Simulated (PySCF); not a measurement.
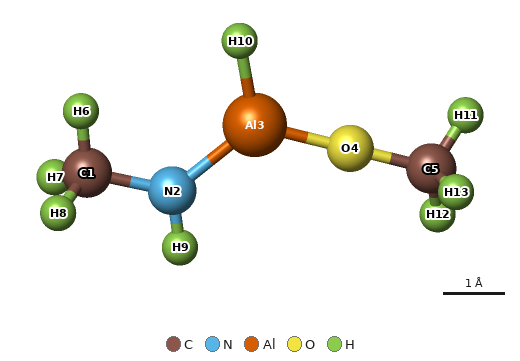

Fig. 1: The structure (ball-and-stick view, seen at a tilt; atoms are numbered from 1 in the order of the input). Sticks mark near contacts. Bond lengths as drawn: Al–H 1.51 Å, Al–N 1.79 Å, Al–O 1.65 Å, C–H 1.09 to 1.10 Å, C–N 1.46 Å, C–O 1.40 Å and H–N 1.02 Å.

**Excited-state calculation of C₂H₈AlNO**

System: C₂H₈AlNO, SMILES C[NH][AlH][O]C.
Method: TDDFT PBE0/def2-SVPD, vertical, gas phase, core orbitals frozen in the response (PySCF 2.14.0).

The geometry comes from this level: GFN2-xTB.

What the program printed:
```
coarse grid: 10904 points
cycle   1  E = -452.7269500843  dE =  2.688e-01  |g| = 7.655e-01  |ddm| = 5.149e+00
cycle   2  E = -452.4983185256  dE =  2.286e-01  |g| = 1.307e+00  |ddm| = 1.926e+00
cycle   3  E = -452.8450707883  dE = -3.468e-01  |g| = 9.140e-02  |ddm| = 1.183e+00
cycle   4  E = -452.8459525169  dE = -8.817e-04  |g| = 6.413e-02  |ddm| = 1.589e-01
cycle   5  E = -452.8468554196  dE = -9.029e-04  |g| = 1.166e-02  |ddm| = 6.469e-02
cycle   6  E = -452.8468839792  dE = -2.856e-05  |g| = 3.062e-03  |ddm| = 1.736e-02
cycle   7  E = -452.8468861735  dE = -2.194e-06  |g| = 4.053e-04  |ddm| = 3.961e-03
final grid: 99488 points
cycle   8  E = -452.9115932746  dE = -1.581e-05  |g| = 1.025e-02  |ddm| = 7.728e-02
cycle   9  E = -452.9115665168  dE =  2.676e-05  |g| = 1.544e-02  |ddm| = 2.776e-02
cycle  10  E = -452.9116150891  dE = -4.857e-05  |g| = 1.583e-03  |ddm| = 1.499e-02
cycle  11  E = -452.9116156617  dE = -5.726e-07  |g| = 1.257e-04  |ddm| = 1.613e-03
cycle  12  E = -452.9116156655  dE = -3.857e-09  |g| = 3.512e-05  |ddm| = 3.444e-04
cycle  13  E = -452.9116156658  dE = -2.749e-10  |g| = 1.616e-05  |ddm| = 8.595e-05
```

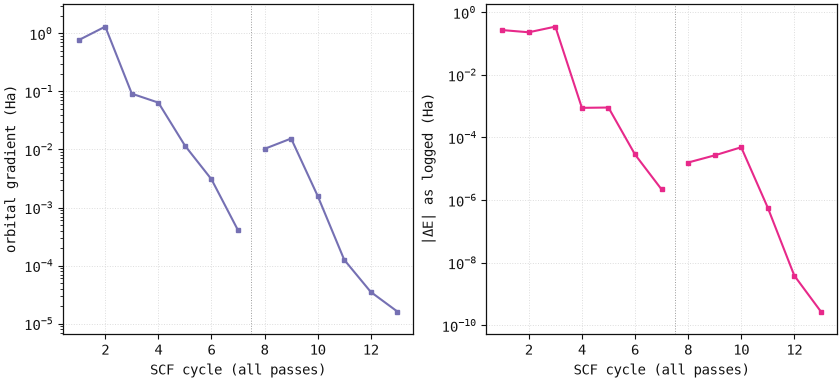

Fig. 2: Convergence of the self-consistent field: orbital gradient and size of the energy change against the SCF cycle. The dotted line marks the change from a coarse to the final integration grid. The first 7 cycles use a coarse grid, the final grid takes over at cycle 8, and the field converges after 13 cycles in all.

```
converged SCF energy = -452.9116156658

Static polarisability (au): isotropic 64.507, principal 53.999 58.823 80.700

Singlet excitations
state   eV       nm        f      main configurations
  1   5.5142    224.8   0.02662   H->L 0.94
  2   5.8964    210.3   0.10546   H->L+1 0.97
  3   6.2858    197.2   0.00585   H->L+2 0.90
  4   6.6401    186.7   0.00891   H-1->L+1 0.96
  5   6.7826    182.8   0.01885   H-1->L 0.91
  6   6.8132    182.0   0.00465   H->L+3 0.83

Triplet excitations (Tamm-Dancoff, eV): 5.0175 5.2120
```

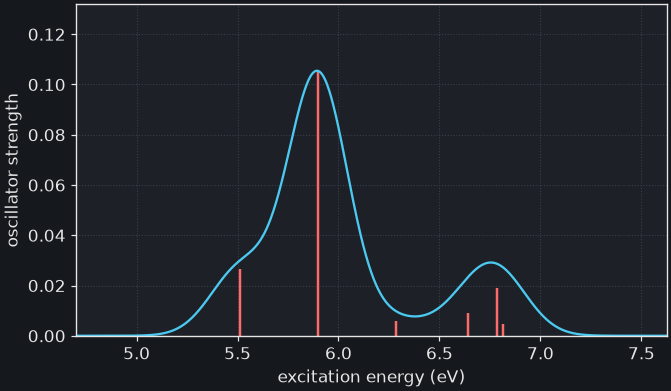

Fig. 3: Computed excitations as sticks (degenerate states added up, dark ones marked on the axis), with a Gaussian envelope of 0.35 eV full width at half maximum, scaled to the tallest. Of the 6 states the lowest lies at 5.51 eV (f = 0.027); the strongest line is at 5.90 eV, or 210 nm (f = 0.105).

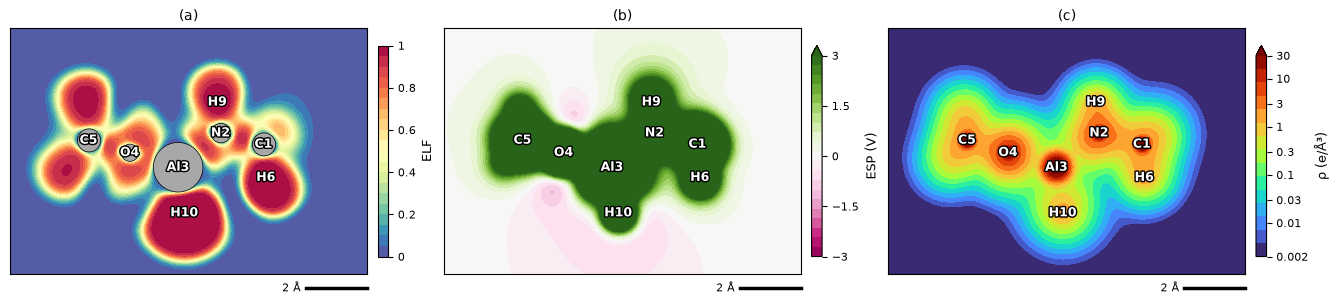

Fig. 4: (a) ELF; (b) electrostatic potential; (c) total electron density on the plane of atoms N2, C1 and H6. Grey discs, where drawn, cover atomic cores. Atoms in the plane: C, N, Al, O and H. C–O (1.40 Å): ρ at the midpoint is about 2.1 e/Å³, with its minimum of 1.7 e/Å³ about 0.5 Å from C; the ELF peaks at about 0.90 between the atoms (a shared but strongly polarised pair). Al–O (1.65 Å): ρ is about 0.85 e/Å³ halfway; the ELF peaks at about 0.85 in the valence shell of O, 0.6 Å from its nucleus, and is about 0.25 at the midpoint.

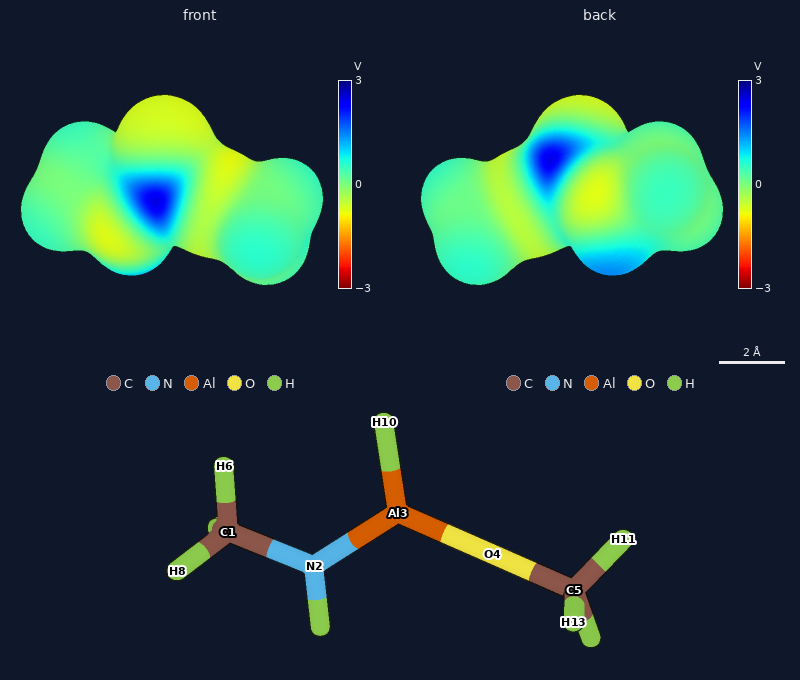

Fig. 5: The molecular electrostatic potential painted on the density surface at 0.002 e/bohr³, seen at a tilt and from behind; the colour scale runs from red (negative) to blue (positive). The bare structure is drawn below in the same view. Its dipole moment is 1.22 D.

The run was set up as follows.

Input:
```
{"job": {"kind": "uv", "xc": "PBE0", "basis": "def2-SVPD", "nstates": 6, "ntriplets": 2}, "charge": 0, "multiplicity": 1}
C     -2.673248    -0.387210    -0.487652
N     -1.221802    -0.494817    -0.518110
Al    -0.053078     0.510156     0.389877
O      1.583458     0.346765     0.313542
C      2.971415     0.204707     0.248678
H     -2.946122     0.428615     0.181170
H     -3.083474    -0.168513    -1.478945
H     -3.140655    -1.305596    -0.117093
H     -0.931448    -1.242300    -1.141412
H     -0.543123     1.607013     1.312380
H      3.451062     1.179981     0.360753
H      3.263866    -0.223795    -0.713110
H      3.318759    -0.454520     1.048451
```

The first line tells a small driver script what to run in PySCF; the rest is the geometry in Å.

Launched with:
```bash
OMP_NUM_THREADS=1 python <driver script> task.json out
```

Key numbers:

```csv
quantity,value
outcome,converged
total energy,−452.911616 hartree
HOMO,−6.61 eV
LUMO,0.13 eV
dipole moment,1.22 D
mean polarisability,64.51 a.u.
lowest singlet excitation,5.51 eV
hardware,"1 CPU thread, shared host"
wall time,26 s
peak memory,0.72 GiB
```

Hardware: one thread of Intel Xeon at 2.7 GHz. The machine was shared with other jobs.
